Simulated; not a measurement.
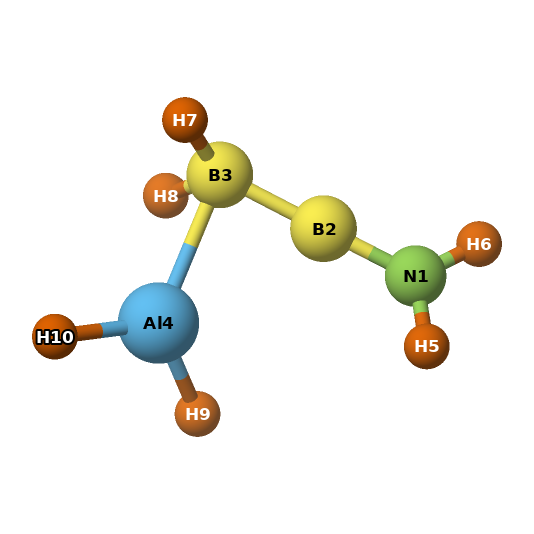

The geometry was computed by an optimisation with PBE0-D4/def2-TZVP. No frequency run is at hand to confirm it as a minimum.

Which atoms are bonded, and how long are the bonds?

```json
{"bond": "N1–B2", "length (Å)": "1.364"}
{"bond": "N1–H5", "length (Å)": "1.007"}
{"bond": "N1–H6", "length (Å)": "1.008"}
{"bond": "B2–B3", "length (Å)": "1.537"}
{"bond": "B3–Al4", "length (Å)": "2.114"}
{"bond": "B3–H7", "length (Å)": "1.194"}
{"bond": "B3–H8", "length (Å)": "1.241"}
{"bond": "Al4–H9", "length (Å)": "1.596"}
{"bond": "Al4–H10", "length (Å)": "1.588"}
```

The PBE0-D4/def2-TZVP run behind this (10 atoms in its input) took 44 s of wall time on 2 threads of Intel Xeon Platinum 8259CL. The host was shared with other jobs. The program was a development build.
